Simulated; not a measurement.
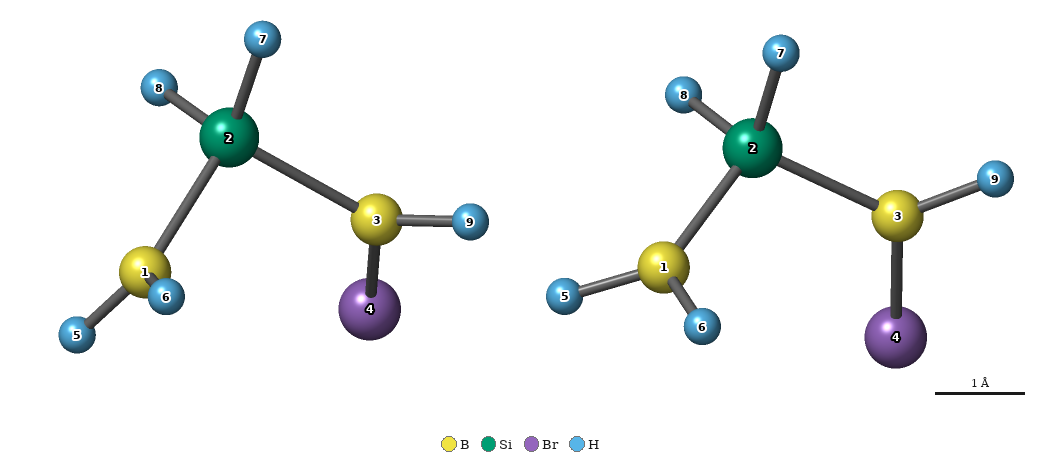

Two geometries of B$_{2}$SiH$_{5}$Br, drawn at one scale. One is the start of a relaxation, the other its converged end. The picture is a ball-and-stick view, seen at a tilt.

Theory: UKS B3LYP-D4/def2-SVP. Set-up: collinear spin; force threshold 0.02 eV/Å; at most 50 steps.

Which one is relaxed?

The left one is the relaxed one. The run was meant to prepare an end point of a later path (hydrogen shift) calculation, from a guessed geometry; whether the relaxed structure still is that end point isn't judged here. The energy falls by 8.00 kcal/mol in 8 accepted moves (10 points after the start). Largest force component: 2.4 eV/Å at the start, 0.01 eV/Å at the end. The line search rejected the trial steps at points 5, 8 of the run, counted from 0. H5 moves most after the best rigid fit: 0.58 Å. By element the largest moves are H 0.58 Å, Br 0.44 Å, Si 0.13 Å, B 0.10 Å. Near-neighbour distances that change, for instance: B1–Si2 1.877 → 2.015 Å, Si2–B3 1.936 → 2.025 Å, Si2–H8 1.449 → 1.495 Å, B3–H9 1.248 → 1.203 Å. Bond angles that change, for instance: B1–Si2–B3 109.4° → 101.5°, Si2–B3–H9 119.4° → 124.3°, B1–Si2–H7 108.8° → 112.8°. Among other motions, groups turn about B1–Si2 by about 30°, Si2–B3 by about 25°.

Run time: the B3LYP-D4/def2-SVP relaxation behind this (9 atoms in its input) needed 56 s of wall time on 2 threads of AMD EPYC 7R13 (Zen 3), with a peak memory of 0.36 GiB. The command was `dft run input.yaml --threads 2 --pin off --max-ram 3072MiB --backend cpu --events-out ev --progress --plain --runs-dir out`. The host was shared with other jobs. The program was a development build.
